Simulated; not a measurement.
## Molecular dynamics of AlH3ClO2F (part 1 of 5)

The run: molecular dynamics of AlH3ClO2F. Method and program: RHF/def2-SVP.

It belongs to a series of runs on one base structure; here: dynamics from the highest image of the converged band. Figures and captions count atoms from 1; the log counts them from 0 in places.

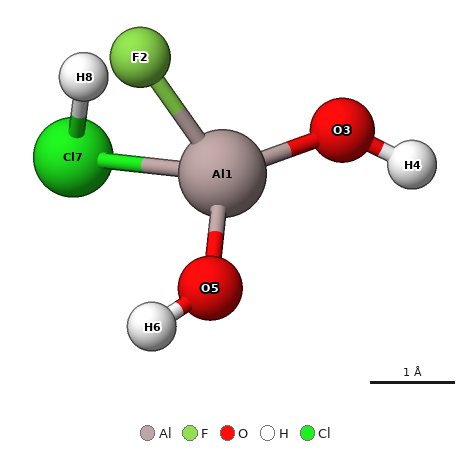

Fig. 1: The input geometry (ball-and-stick view, seen at a tilt; atoms are numbered from 1 in the order of the input). Sticks mark near contacts. Bond lengths as drawn: Al–Cl 2.40 Å, Al–F 1.79 Å, Al–O 1.67 Å, Cl–H 1.50 Å and H–O 0.94 Å.

Input file:
```yaml
crystal:
  periodic: [false, false, false]
  atoms:
    - { symbol: Al, position_ang: [0.067977, 0.039697, 0.040456] }
    - { symbol: F, position_ang: [0.022826, -0.026765, 1.828903] }
    - { symbol: O, position_ang: [1.599104, -0.325353, -0.522873] }
    - { symbol: H, position_ang: [1.908731, -0.6624, -1.343325] }
    - { symbol: O, position_ang: [-1.343189, -0.427149, -0.72507] }
    - { symbol: H, position_ang: [-2.262208, -0.290618, -0.59023] }
    - { symbol: Cl, position_ang: [-0.032286, 2.315158, 0.790676] }
    - { symbol: H, position_ang: [-0.000554, 1.179128, 1.775262] }
basis:
  gaussian: { orbitals: def2-SVP }
hamiltonian:
  xc: hf
md:
  timestep: 0.5
  n_steps: 200
  ensemble: nve
  temperature: 300.0
  initial_velocities: maxwell_boltzmann
  seed: 4401
```

Machine: 1 thread of Arm Neoverse V1, 24 GiB of memory available, shared host.

Run as:
```bash
dft run input.yaml --threads 1 --pin off --max-ram 2048MiB --backend cpu --events-out ev --progress --plain --runs-dir out
```

Log:
```
Engine: dft, aarch64-unknown-linux-gnu
Functional definition: HF
  exchange = exact_x
  correlation = 0
920 factors; integrals over basis functions are off by at most 3.8e-4 eV
mean field evaluation 1: about -25902.9902 eV, gradient 5.1e1 eV
mean field evaluation 2: about -25903.0331 eV, gradient 5.1e1 eV
mean field evaluation 4: about -25907.6693 eV, gradient 2.2e0 eV
mean field evaluation 8: about -25907.6974 eV, gradient 1.3e-1 eV
mean field -25907.69752900 eV, -952.0903233227 hartree, gradient 3.3e-5 eV, S^2 0.000000; 0 other end points of the search recorded, 0 dependent functions left out
the calculation of the forces begins
reference -25907.69752900 eV, -952.0903233227 hartree; 29, 29 occupied and 64, 64 virtual orbitals, 920 factors
md step     0: t =     0.00 fs  T =   300.0 K  F+E_penalty+E_count = -25907.69752900 eV  E_kin = 0.232668 eV  conserved = -25907.46486100 eV  (35 SCF iters)
these checks for a lower state are left out or cut short: starts, cluster_reference, orbital_swaps, neighbouring_geometries, increment
920 factors; integrals over basis functions are off by at most 3.7e-4 eV
mean field evaluation 16: about -25907.6970 eV, gradient 3.6e-4 eV
mean field -25907.69705308 eV, -952.0903058329 hartree, gradient 4.5e-5 eV, S^2 0.000000; 0 other end points of the search recorded, 0 dependent functions left out
the calculation of the forces begins
reference -25907.69705308 eV, -952.0903058329 hartree; 29, 29 occupied and 64, 64 virtual orbitals, 920 factors
md step     1: t =     0.50 fs  T =   299.4 K  F+E_penalty+E_count = -25907.69705308 eV  E_kin = 0.232210 eV  conserved = -25907.46484296 eV  (33 SCF iters)
[... from here on the SCF iterations and repeated set-up lines of each step are left out, up to the last step ...]
md step     2: t =     1.00 fs  T =   297.9 K  F+E_penalty+E_count = -25907.69582247 eV  E_kin = 0.231019 eV  conserved = -25907.46480339 eV  (33 SCF iters)
md step     3: t =     1.50 fs  T =   296.2 K  F+E_penalty+E_count = -25907.69444877 eV  E_kin = 0.229684 eV  conserved = -25907.46476468 eV  (33 SCF iters)
md step     4: t =     2.00 fs  T =   295.0 K  F+E_penalty+E_count = -25907.69354100 eV  E_kin = 0.228795 eV  conserved = -25907.46474644 eV  (33 SCF iters)
md step     5: t =     2.50 fs  T =   294.8 K  F+E_penalty+E_count = -25907.69340499 eV  E_kin = 0.228650 eV  conserved = -25907.46475474 eV  (33 SCF iters)
md step     6: t =     3.00 fs  T =   295.5 K  F+E_penalty+E_count = -25907.69394546 eV  E_kin = 0.229165 eV  conserved = -25907.46478079 eV  (33 SCF iters)
md step     7: t =     3.50 fs  T =   296.6 K  F+E_penalty+E_count = -25907.69480581 eV  E_kin = 0.229999 eV  conserved = -25907.46480647 eV  (33 SCF iters)
md step     8: t =     4.00 fs  T =   297.6 K  F+E_penalty+E_count = -25907.69565326 eV  E_kin = 0.230838 eV  conserved = -25907.46481498 eV  (33 SCF iters)
md step     9: t =     4.50 fs  T =   298.7 K  F+E_penalty+E_count = -25907.69643414 eV  E_kin = 0.231631 eV  conserved = -25907.46480343 eV  (33 SCF iters)
md step    10: t =     5.00 fs  T =   300.0 K  F+E_penalty+E_count = -25907.69742073 eV  E_kin = 0.232634 eV  conserved = -25907.46478646 eV  (33 SCF iters)
md step    11: t =     5.50 fs  T =   302.0 K  F+E_penalty+E_count = -25907.69898892 eV  E_kin = 0.234200 eV  conserved = -25907.46478875 eV  (33 SCF iters)
md step    12: t =     6.00 fs  T =   304.8 K  F+E_penalty+E_count = -25907.70124532 eV  E_kin = 0.236418 eV  conserved = -25907.46482776 eV  (33 SCF iters)
md step    13: t =     6.50 fs  T =   308.0 K  F+E_penalty+E_count = -25907.70376705 eV  E_kin = 0.238870 eV  conserved = -25907.46489752 eV  (33 SCF iters)
md step    14: t =     7.00 fs  T =   310.4 K  F+E_penalty+E_count = -25907.70569397 eV  E_kin = 0.240727 eV  conserved = -25907.46496662 eV  (33 SCF iters)
md step    15: t =     7.50 fs  T =   311.0 K  F+E_penalty+E_count = -25907.70619981 eV  E_kin = 0.241207 eV  conserved = -25907.46499306 eV  (33 SCF iters)
md step    16: t =     8.00 fs  T =   309.7 K  F+E_penalty+E_count = -25907.70511100 eV  E_kin = 0.240162 eV  conserved = -25907.46494856 eV  (33 SCF iters)
md step    17: t =     8.50 fs  T =   307.5 K  F+E_penalty+E_count = -25907.70331409 eV  E_kin = 0.238477 eV  conserved = -25907.46483671 eV  (33 SCF iters)
md step    18: t =     9.00 fs  T =   306.8 K  F+E_penalty+E_count = -25907.70267575 eV  E_kin = 0.237980 eV  conserved = -25907.46469616 eV  (33 SCF iters)
md step    19: t =     9.50 fs  T =   310.5 K  F+E_penalty+E_count = -25907.70542949 eV  E_kin = 0.240841 eV  conserved = -25907.46458822 eV  (33 SCF iters)
md step    20: t =    10.00 fs  T =   320.6 K  F+E_penalty+E_count = -25907.71324438 eV  E_kin = 0.248676 eV  conserved = -25907.46456865 eV  (33 SCF iters)
md step    21: t =    10.50 fs  T =   337.5 K  F+E_penalty+E_count = -25907.72639830 eV  E_kin = 0.261740 eV  conserved = -25907.46465857 eV  (54 SCF iters)
md step    22: t =    11.00 fs  T =   359.3 K  F+E_penalty+E_count = -25907.74348905 eV  E_kin = 0.278659 eV  conserved = -25907.46483046 eV  (33 SCF iters)
md step    23: t =    11.50 fs  T =   382.8 K  F+E_penalty+E_count = -25907.76188106 eV  E_kin = 0.296862 eV  conserved = -25907.46501893 eV  (33 SCF iters)
md step    24: t =    12.00 fs  T =   404.3 K  F+E_penalty+E_count = -25907.77870168 eV  E_kin = 0.313546 eV  conserved = -25907.46515554 eV  (33 SCF iters)
md step    25: t =    12.50 fs  T =   421.2 K  F+E_penalty+E_count = -25907.79188503 eV  E_kin = 0.326684 eV  conserved = -25907.46520127 eV  (33 SCF iters)
md step    26: t =    13.00 fs  T =   432.7 K  F+E_penalty+E_count = -25907.80076733 eV  E_kin = 0.335607 eV  conserved = -25907.46516016 eV  (33 SCF iters)
md step    27: t =    13.50 fs  T =   439.6 K  F+E_penalty+E_count = -25907.80603192 eV  E_kin = 0.340965 eV  conserved = -25907.46506666 eV  (33 SCF iters)
md step    28: t =    14.00 fs  T =   443.8 K  F+E_penalty+E_count = -25907.80919030 eV  E_kin = 0.344231 eV  conserved = -25907.46495968 eV  (33 SCF iters)
md step    29: t =    14.50 fs  T =   447.6 K  F+E_penalty+E_count = -25907.81198679 eV  E_kin = 0.347124 eV  conserved = -25907.46486308 eV  (33 SCF iters)
md step    30: t =    15.00 fs  T =   452.9 K  F+E_penalty+E_count = -25907.81605410 eV  E_kin = 0.351232 eV  conserved = -25907.46482235 eV  (33 SCF iters)
md step    31: t =    15.50 fs  T =   461.4 K  F+E_penalty+E_count = -25907.82261137 eV  E_kin = 0.357843 eV  conserved = -25907.46476806 eV  (33 SCF iters)
md step    32: t =    16.00 fs  T =   474.3 K  F+E_penalty+E_count = -25907.83258914 eV  E_kin = 0.367839 eV  conserved = -25907.46474976 eV  (33 SCF iters)
md step    33: t =    16.50 fs  T =   491.9 K  F+E_penalty+E_count = -25907.84633598 eV  E_kin = 0.381494 eV  conserved = -25907.46484148 eV  (33 SCF iters)
md step    34: t =    17.00 fs  T =   513.4 K  F+E_penalty+E_count = -25907.86314480 eV  E_kin = 0.398199 eV  conserved = -25907.46494628 eV  (33 SCF iters)
md step    35: t =    17.50 fs  T =   536.8 K  F+E_penalty+E_count = -25907.88139925 eV  E_kin = 0.416289 eV  conserved = -25907.46510991 eV  (33 SCF iters)
md step    36: t =    18.00 fs  T =   558.6 K  F+E_penalty+E_count = -25907.89851816 eV  E_kin = 0.433226 eV  conserved = -25907.46529194 eV  (33 SCF iters)
md step    37: t =    18.50 fs  T =   575.4 K  F+E_penalty+E_count = -25907.91165332 eV  E_kin = 0.446227 eV  conserved = -25907.46542601 eV  (33 SCF iters)
md step    38: t =    19.00 fs  T =   584.5 K  F+E_penalty+E_count = -25907.91872022 eV  E_kin = 0.453277 eV  conserved = -25907.46544341 eV  (33 SCF iters)
md step    39: t =    19.50 fs  T =   585.6 K  F+E_penalty+E_count = -25907.91944125 eV  E_kin = 0.454131 eV  conserved = -25907.46531046 eV  (33 SCF iters)
md step    40: t =    20.00 fs  T =   581.2 K  F+E_penalty+E_count = -25907.91583404 eV  E_kin = 0.450773 eV  conserved = -25907.46506113 eV  (33 SCF iters)
md step    41: t =    20.50 fs  T =   576.2 K  F+E_penalty+E_count = -25907.91166590 eV  E_kin = 0.446867 eV  conserved = -25907.46479900 eV  (33 SCF iters)
md step    42: t =    21.00 fs  T =   575.4 K  F+E_penalty+E_count = -25907.91088012 eV  E_kin = 0.446230 eV  conserved = -25907.46465031 eV  (33 SCF iters)
md step    43: t =    21.50 fs  T =   581.5 K  F+E_penalty+E_count = -25907.91570574 eV  E_kin = 0.451016 eV  conserved = -25907.46468970 eV  (33 SCF iters)
md step    44: t =    22.00 fs  T =   594.0 K  F+E_penalty+E_count = -25907.92554719 eV  E_kin = 0.460656 eV  conserved = -25907.46489146 eV  (33 SCF iters)
md step    45: t =    22.50 fs  T =   608.9 K  F+E_penalty+E_count = -25907.93736466 eV  E_kin = 0.472218 eV  conserved = -25907.46514667 eV  (33 SCF iters)
md step    46: t =    23.00 fs  T =   621.4 K  F+E_penalty+E_count = -25907.94729762 eV  E_kin = 0.481966 eV  conserved = -25907.46533192 eV  (33 SCF iters)
md step    47: t =    23.50 fs  T =   628.1 K  F+E_penalty+E_count = -25907.95252782 eV  E_kin = 0.487153 eV  conserved = -25907.46537524 eV  (33 SCF iters)
md step    48: t =    24.00 fs  T =   628.1 K  F+E_penalty+E_count = -25907.95239388 eV  E_kin = 0.487114 eV  conserved = -25907.46527943 eV  (33 SCF iters)
md step    49: t =    24.50 fs  T =   623.1 K  F+E_penalty+E_count = -25907.94838457 eV  E_kin = 0.483284 eV  conserved = -25907.46510099 eV  (33 SCF iters)
md step    50: t =    25.00 fs  T =   616.8 K  F+E_penalty+E_count = -25907.94329056 eV  E_kin = 0.478378 eV  conserved = -25907.46491289 eV  (33 SCF iters)
md step    51: t =    25.50 fs  T =   612.9 K  F+E_penalty+E_count = -25907.94007821 eV  E_kin = 0.475306 eV  conserved = -25907.46477248 eV  (33 SCF iters)
md step    52: t =    26.00 fs  T =   614.1 K  F+E_penalty+E_count = -25907.94098814 eV  E_kin = 0.476270 eV  conserved = -25907.46471795 eV  (33 SCF iters)
md step    53: t =    26.50 fs  T =   621.9 K  F+E_penalty+E_count = -25907.94703090 eV  E_kin = 0.482301 eV  conserved = -25907.46473013 eV  (33 SCF iters)
md step    54: t =    27.00 fs  T =   635.9 K  F+E_penalty+E_count = -25907.95801537 eV  E_kin = 0.493211 eV  conserved = -25907.46480395 eV  (35 SCF iters)
md step    55: t =    27.50 fs  T =   654.8 K  F+E_penalty+E_count = -25907.97273990 eV  E_kin = 0.507819 eV  conserved = -25907.46492095 eV  (33 SCF iters)
md step    56: t =    28.00 fs  T =   676.0 K  F+E_penalty+E_count = -25907.98930596 eV  E_kin = 0.524241 eV  conserved = -25907.46506457 eV  (33 SCF iters)
md step    57: t =    28.50 fs  T =   696.5 K  F+E_penalty+E_count = -25908.00541147 eV  E_kin = 0.540197 eV  conserved = -25907.46521496 eV  (32 SCF iters)
md step    58: t =    29.00 fs  T =   713.5 K  F+E_penalty+E_count = -25908.01870352 eV  E_kin = 0.553365 eV  conserved = -25907.46533816 eV  (33 SCF iters)
md step    59: t =    29.50 fs  T =   724.6 K  F+E_penalty+E_count = -25908.02733126 eV  E_kin = 0.561946 eV  conserved = -25907.46538533 eV  (33 SCF iters)
md step    60: t =    30.00 fs  T =   729.0 K  F+E_penalty+E_count = -25908.03069048 eV  E_kin = 0.565377 eV  conserved = -25907.46531383 eV  (33 SCF iters)
md step    61: t =    30.50 fs  T =   728.4 K  F+E_penalty+E_count = -25908.03003213 eV  E_kin = 0.564908 eV  conserved = -25907.46512426 eV  (33 SCF iters)
md step    62: t =    31.00 fs  T =   726.6 K  F+E_penalty+E_count = -25908.02839455 eV  E_kin = 0.563511 eV  conserved = -25907.46488380 eV  (33 SCF iters)
md step    63: t =    31.50 fs  T =   728.3 K  F+E_penalty+E_count = -25908.02954183 eV  E_kin = 0.564838 eV  conserved = -25907.46470428 eV  (33 SCF iters)
md step    64: t =    32.00 fs  T =   737.0 K  F+E_penalty+E_count = -25908.03625278 eV  E_kin = 0.571571 eV  conserved = -25907.46468152 eV  (33 SCF iters)
md step    65: t =    32.50 fs  T =   753.1 K  F+E_penalty+E_count = -25908.04888908 eV  E_kin = 0.584058 eV  conserved = -25907.46483098 eV  (33 SCF iters)
md step    66: t =    33.00 fs  T =   773.7 K  F+E_penalty+E_count = -25908.06514219 eV  E_kin = 0.600061 eV  conserved = -25907.46508152 eV  (33 SCF iters)
md step    67: t =    33.50 fs  T =   794.0 K  F+E_penalty+E_count = -25908.08109173 eV  E_kin = 0.615771 eV  conserved = -25907.46532100 eV  (33 SCF iters)
md step    68: t =    34.00 fs  T =   809.0 K  F+E_penalty+E_count = -25908.09291590 eV  E_kin = 0.627460 eV  conserved = -25907.46545636 eV  (33 SCF iters)
md step    69: t =    34.50 fs  T =   816.1 K  F+E_penalty+E_count = -25908.09835419 eV  E_kin = 0.632906 eV  conserved = -25907.46544856 eV  (33 SCF iters)
md step    70: t =    35.00 fs  T =   815.0 K  F+E_penalty+E_count = -25908.09736647 eV  E_kin = 0.632053 eV  conserved = -25907.46531391 eV  (33 SCF iters)
md step    71: t =    35.50 fs  T =   808.2 K  F+E_penalty+E_count = -25908.09192674 eV  E_kin = 0.626820 eV  conserved = -25907.46510665 eV  (33 SCF iters)
md step    72: t =    36.00 fs  T =   799.8 K  F+E_penalty+E_count = -25908.08519639 eV  E_kin = 0.620300 eV  conserved = -25907.46489604 eV  (37 SCF iters)
md step    73: t =    36.50 fs  T =   793.9 K  F+E_penalty+E_count = -25908.08042781 eV  E_kin = 0.615680 eV  conserved = -25907.46474773 eV  (28 SCF iters)
md step    74: t =    37.00 fs  T =   793.3 K  F+E_penalty+E_count = -25908.07993792 eV  E_kin = 0.615237 eV  conserved = -25907.46470099 eV  (27 SCF iters)
md step    75: t =    37.50 fs  T =   799.0 K  F+E_penalty+E_count = -25908.08443423 eV  E_kin = 0.619705 eV  conserved = -25907.46472882 eV  (27 SCF iters)
md step    76: t =    38.00 fs  T =   810.0 K  F+E_penalty+E_count = -25908.09303102 eV  E_kin = 0.628170 eV  conserved = -25907.46486146 eV  (36 SCF iters)
md step    77: t =    38.50 fs  T =   823.2 K  F+E_penalty+E_count = -25908.10349283 eV  E_kin = 0.638453 eV  conserved = -25907.46503959 eV  (27 SCF iters)
md step    78: t =    39.00 fs  T =   835.3 K  F+E_penalty+E_count = -25908.11303104 eV  E_kin = 0.647828 eV  conserved = -25907.46520326 eV  (37 SCF iters)
md step    79: t =    39.50 fs  T =   843.0 K  F+E_penalty+E_count = -25908.11912401 eV  E_kin = 0.653819 eV  conserved = -25907.46530538 eV  (38 SCF iters)
md step    80: t =    40.00 fs  T =   844.5 K  F+E_penalty+E_count = -25908.12026034 eV  E_kin = 0.654951 eV  conserved = -25907.46530927 eV  (38 SCF iters)
md step    81: t =    40.50 fs  T =   839.8 K  F+E_penalty+E_count = -25908.11649928 eV  E_kin = 0.651299 eV  conserved = -25907.46520043 eV  (38 SCF iters)
md step    82: t =    41.00 fs  T =   831.2 K  F+E_penalty+E_count = -25908.10965350 eV  E_kin = 0.644651 eV  conserved = -25907.46500291 eV  (37 SCF iters)
md step    83: t =    41.50 fs  T =   822.7 K  F+E_penalty+E_count = -25908.10286664 eV  E_kin = 0.638080 eV  conserved = -25907.46478620 eV  (26 SCF iters)
md step    84: t =    42.00 fs  T =   818.6 K  F+E_penalty+E_count = -25908.09951906 eV  E_kin = 0.634875 eV  conserved = -25907.46464356 eV  (28 SCF iters)
md step    85: t =    42.50 fs  T =   821.6 K  F+E_penalty+E_count = -25908.10181107 eV  E_kin = 0.637168 eV  conserved = -25907.46464299 eV  (28 SCF iters)
md step    86: t =    43.00 fs  T =   831.6 K  F+E_penalty+E_count = -25908.10975026 eV  E_kin = 0.644966 eV  conserved = -25907.46478380 eV  (28 SCF iters)
md step    87: t =    43.50 fs  T =   846.1 K  F+E_penalty+E_count = -25908.12116808 eV  E_kin = 0.656172 eV  conserved = -25907.46499658 eV  (38 SCF iters)
md step    88: t =    44.00 fs  T =   860.8 K  F+E_penalty+E_count = -25908.13275565 eV  E_kin = 0.667567 eV  conserved = -25907.46518897 eV  (37 SCF iters)
md step    89: t =    44.50 fs  T =   871.8 K  F+E_penalty+E_count = -25908.14146144 eV  E_kin = 0.676165 eV  conserved = -25907.46529624 eV  (38 SCF iters)
md step    90: t =    45.00 fs  T =   877.1 K  F+E_penalty+E_count = -25908.14550688 eV  E_kin = 0.680206 eV  conserved = -25907.46530063 eV  (37 SCF iters)
md step    91: t =    45.50 fs  T =   876.1 K  F+E_penalty+E_count = -25908.14468927 eV  E_kin = 0.679492 eV  conserved = -25907.46519692 eV  (38 SCF iters)
md step    92: t =    46.00 fs  T =   870.6 K  F+E_penalty+E_count = -25908.14025363 eV  E_kin = 0.675193 eV  conserved = -25907.46506016 eV  (37 SCF iters)
md step    93: t =    46.50 fs  T =   863.1 K  F+E_penalty+E_count = -25908.13429205 eV  E_kin = 0.669389 eV  conserved = -25907.46490294 eV  (38 SCF iters)
md step    94: t =    47.00 fs  T =   856.8 K  F+E_penalty+E_count = -25908.12927837 eV  E_kin = 0.664517 eV  conserved = -25907.46476165 eV  (38 SCF iters)
md step    95: t =    47.50 fs  T =   854.6 K  F+E_penalty+E_count = -25908.12745123 eV  E_kin = 0.662779 eV  conserved = -25907.46467257 eV  (38 SCF iters)
md step    96: t =    48.00 fs  T =   858.2 K  F+E_penalty+E_count = -25908.13022219 eV  E_kin = 0.665557 eV  conserved = -25907.46466525 eV  (37 SCF iters)
md step    97: t =    48.50 fs  T =   867.7 K  F+E_penalty+E_count = -25908.13770117 eV  E_kin = 0.672949 eV  conserved = -25907.46475220 eV  (37 SCF iters)
md step    98: t =    49.00 fs  T =   881.4 K  F+E_penalty+E_count = -25908.14850358 eV  E_kin = 0.683584 eV  conserved = -25907.46491991 eV  (38 SCF iters)
md step    99: t =    49.50 fs  T =   895.9 K  F+E_penalty+E_count = -25908.15997829 eV  E_kin = 0.694853 eV  conserved = -25907.46512574 eV  (37 SCF iters)
md step   100: t =    50.00 fs  T =   907.2 K  F+E_penalty+E_count = -25908.16889773 eV  E_kin = 0.703594 eV  conserved = -25907.46530389 eV  (38 SCF iters)
md step   101: t =    50.50 fs  T =   911.8 K  F+E_penalty+E_count = -25908.17250067 eV  E_kin = 0.707117 eV  conserved = -25907.46538321 eV  (37 SCF iters)
md step   102: t =    51.00 fs  T =   908.1 K  F+E_penalty+E_count = -25908.16959495 eV  E_kin = 0.704279 eV  conserved = -25907.46531601 eV  (37 SCF iters)
md step   103: t =    51.50 fs  T =   897.6 K  F+E_penalty+E_count = -25908.16126586 eV  E_kin = 0.696156 eV  conserved = -25907.46510969 eV  (38 SCF iters)
md step   104: t =    52.00 fs  T =   884.4 K  F+E_penalty+E_count = -25908.15072094 eV  E_kin = 0.685880 eV  conserved = -25907.46484077 eV  (38 SCF iters)
md step   105: t =    52.50 fs  T =   873.5 K  F+E_penalty+E_count = -25908.14209012 eV  E_kin = 0.677460 eV  conserved = -25907.46463048 eV  (38 SCF iters)
md step   106: t =    53.00 fs  T =   869.1 K  F+E_penalty+E_count = -25908.13858318 eV  E_kin = 0.674001 eV  conserved = -25907.46458182 eV  (37 SCF iters)
md step   107: t =    53.50 fs  T =   871.9 K  F+E_penalty+E_count = -25908.14094800 eV  E_kin = 0.676232 eV  conserved = -25907.46471641 eV  (37 SCF iters)
md step   108: t =    54.00 fs  T =   879.6 K  F+E_penalty+E_count = -25908.14715149 eV  E_kin = 0.682191 eV  conserved = -25907.46496075 eV  (38 SCF iters)
md step   109: t =    54.50 fs  T =   887.5 K  F+E_penalty+E_count = -25908.15347859 eV  E_kin = 0.688284 eV  conserved = -25907.46519426 eV  (38 SCF iters)
md step   110: t =    55.00 fs  T =   891.0 K  F+E_penalty+E_count = -25908.15634484 eV  E_kin = 0.691025 eV  conserved = -25907.46532022 eV  (38 SCF iters)
md step   111: t =    55.50 fs  T =   887.7 K  F+E_penalty+E_count = -25908.15377735 eV  E_kin = 0.688469 eV  conserved = -25907.46530792 eV  (38 SCF iters)
md step   112: t =    56.00 fs  T =   877.7 K  F+E_penalty+E_count = -25908.14591724 eV  E_kin = 0.680729 eV  conserved = -25907.46518842 eV  (38 SCF iters)
```

Time and hardware: the run behind this (8 atoms in its input) took 5.4 min of wall time on one thread of Arm Neoverse V1. The machine was shared with other jobs. The program was a development build.
